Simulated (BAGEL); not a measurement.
**HF/STO-3G (density fitting with qzvpp-jkfit) run of B2HBrF2 (SMILES FB(F)BBr)**

Aim: the energy change on altering one bond length of B2HBrF2 at HF/STO-3G (density fitting with qzvpp-jkfit), from 2 runs. 

The calculation is run with BAGEL 1.2.2.

30 further runs of the same task are left out: 8 that didn't finish, 22 set aside as unsound or not needed.

## 1. The molecule

The species is B2HBrF2 (6 atoms), meant as a singlet with charge 0. As SMILES, `FB(F)BBr`. The shape is that of a GFN2-xTB optimisation.

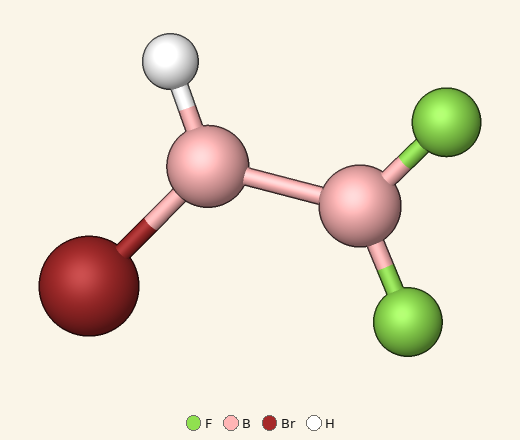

The structure, seen from a chosen angle (fluorine green, boron pink, bromine red, hydrogen white).

## 2. The energy at HF/STO-3G (density fitting with qzvpp-jkfit)

hf.json reads:

```json
{ "bagel": [

{
  "title": "molecule",
  "basis": "sto-3g",
  "df_basis": "qzvpp-jkfit",
  "angstrom": true,
  "geometry": [
    { "atom": "F", "xyz": [       0.829310,      -1.765240,       0.410080 ] },
    { "atom": "B", "xyz": [      -0.087690,      -0.818810,       0.287460 ] },
    { "atom": "F", "xyz": [      -1.277180,      -1.244150,       0.677500 ] },
    { "atom": "B", "xyz": [       0.254900,       0.733800,      -0.295970 ] },
    { "atom": "Br", "xyz": [      -1.054270,       2.036470,      -0.456170 ] },
    { "atom": "H", "xyz": [       1.334930,       1.057930,      -0.622900 ] }
  ]
},

{ "title": "hf", "charge": 0 },

{ "title": "print", "file": "orbitals.molden", "orbitals": true }

]}
```

Launch:

```bash
BAGEL_NUM_THREADS=1 BAGEL hf.json > hf.out
```

Standard output:

```text
* using 1 threads per process

  ===============================================================
  ===============================================================

  *** Geometry ***

  { "atom" : "F", "xyz" : [      1.567169,     -3.335820,      0.774939 ] },
  { "atom" : "B", "xyz" : [     -0.165710,     -1.547327,      0.543221 ] },
  { "atom" : "F", "xyz" : [     -2.413520,     -2.351103,      1.280289 ] },
  { "atom" : "B", "xyz" : [      0.481691,      1.386681,     -0.559302 ] },
  { "atom" : "Br", "xyz" : [     -1.992282,      3.848371,     -0.862036 ] },
  { "atom" : "H", "xyz" : [      2.522652,      1.999198,     -1.177110 ] },

  Number of auxiliary basis functions:      588

  Since a DF basis is specified, we compute 2- and 3-index integrals:
    o Being stored without compression. Storage requirement is 0.007 GB

  Number of basis functions:       39
  Number of electrons      :       64

    * METHOD: MOLECULE                             0.42

  *** RHF ***

  === Nuclear Repulsion ===
   260.7487865326

      * DIIS with orbital gradients will be used.

  === RHF iteration (sto-3g) ===
      0      -2790.05998040          0.01655463           0.06
      1      -2790.19149309          0.00512003           0.06
      2      -2790.20356423          0.00082262           0.06
      3      -2790.20415290          0.00009570           0.06
      4      -2790.20416104          0.00003594           0.06
      5      -2790.20416252          0.00000912           0.06
      6      -2790.20416261          0.00000225           0.06
      7      -2790.20416262          0.00000042           0.06
      8      -2790.20416262          0.00000012           0.06
      9      -2790.20416262          0.00000005           0.06
     10      -2790.20416262          0.00000001           0.06
     11      -2790.20416262          0.00000000           0.06
    * SCF iteration converged.

    * Permanent dipole moment:
           (   -0.237149,    -0.003117,     0.052228) a.u.

    * METHOD: HF                                   0.92

    * METHOD: PRINT                                0.00

  ===============================================================
```

Wall time 1.6 s (1 thread of Intel Xeon Platinum 8259CL at 2.50GHz (Skylake/Cascade Lake), shared host); peak memory 0.088 GiB.

## 3. The distorted shape at the same level

calc.json reads:

```json
{ "bagel": [

{
  "title": "molecule",
  "basis": "sto-3g",
  "df_basis": "qzvpp-jkfit",
  "angstrom": true,
  "geometry": [
    { "atom": "F", "xyz": [    0.667273,   -1.813869,    0.459129 ] },
    { "atom": "B", "xyz": [   -0.249727,   -0.867439,    0.336509 ] },
    { "atom": "F", "xyz": [   -1.439217,   -1.292779,    0.726549 ] },
    { "atom": "B", "xyz": [    0.092863,    0.685171,   -0.246921 ] },
    { "atom": "Br", "xyz": [   -1.216307,    1.987841,   -0.407121 ] },
    { "atom": "H", "xyz": [    1.334930,    1.057930,   -0.622900 ] }
  ]
},
{
  "title": "hf"
},
{
  "title": "print",
  "file": "orbitals.molden",
  "orbitals": true
}

]}
```

Launch:

```bash
BAGEL_NUM_THREADS=1 BAGEL calc.json > calc.out
```

Standard output:

```text
* using 1 threads per process

  ===============================================================
  ===============================================================

  *** Geometry ***

  { "atom" : "F", "xyz" : [      1.260963,     -3.427716,      0.867628 ] },
  { "atom" : "B", "xyz" : [     -0.471916,     -1.639222,      0.635910 ] },
  { "atom" : "F", "xyz" : [     -2.719726,     -2.442998,      1.372979 ] },
  { "atom" : "B", "xyz" : [      0.175486,      1.294786,     -0.466613 ] },
  { "atom" : "Br", "xyz" : [     -2.298487,      3.756475,     -0.769347 ] },
  { "atom" : "H", "xyz" : [      2.522652,      1.999198,     -1.177110 ] },

  Number of auxiliary basis functions:      588

  Since a DF basis is specified, we compute 2- and 3-index integrals:
    o Being stored without compression. Storage requirement is 0.007 GB

  Number of basis functions:       39
  Number of electrons      :       64

    * METHOD: MOLECULE                             0.38

  *** RHF ***

  === Nuclear Repulsion ===
   259.9383130784

      * DIIS with orbital gradients will be used.

  === RHF iteration (sto-3g) ===
      0      -2790.03563478          0.01703224           0.07
      1      -2790.17189794          0.00549738           0.06
      2      -2790.18565020          0.00087449           0.06
      3      -2790.18631779          0.00010448           0.06
      4      -2790.18632706          0.00003679           0.06
      5      -2790.18632857          0.00000968           0.06
      6      -2790.18632868          0.00000237           0.07
      7      -2790.18632869          0.00000043           0.06
      8      -2790.18632869          0.00000012           0.06
      9      -2790.18632869          0.00000004           0.06
     10      -2790.18632869          0.00000001           0.06
     11      -2790.18632869          0.00000000           0.06
    * SCF iteration converged.

    * Permanent dipole moment:
           (   -0.197088,     0.009206,     0.039978) a.u.

    * METHOD: HF                                   0.94

    * METHOD: PRINT                                0.00

  ===============================================================
```

Run time: 1.6 s. Hardware: 1 thread of Intel Xeon Platinum 8259CL at 2.50GHz (Skylake/Cascade Lake), shared host; peak memory 0.09 GiB.

## 4. Outcome

At HF/STO-3G (density fitting with qzvpp-jkfit):

| quantity | value |
| --- | --- |
| first shape: total energy | -2790.20416 Eh |
| first shape: dipole moment | 0.62 D |
| first shape: HOMO energy | -8.45 eV |
| first shape: LUMO energy | 4.51 eV |
| first shape: HOMO–LUMO gap | 12.96 eV |
| distorted shape: total energy | -2790.18633 Eh |
| distorted shape: dipole moment | 0.51 D |
| distorted shape: HOMO energy | -8.39 eV |
| distorted shape: LUMO energy | 4.52 eV |
| distorted shape: HOMO–LUMO gap | 12.92 eV |
| energy change with the B4–H6 bond stretched from 1.174 to 1.350 Å | 0.485 eV |

**Reading.** With the B4–H6 bond stretched from 1.174 to 1.350 Å the energy rises by 0.49 eV (46.8 kJ/mol). The first shape isn't relaxed at this level, so the change isn't measured from a minimum. The minimal basis adds a large error of its own.
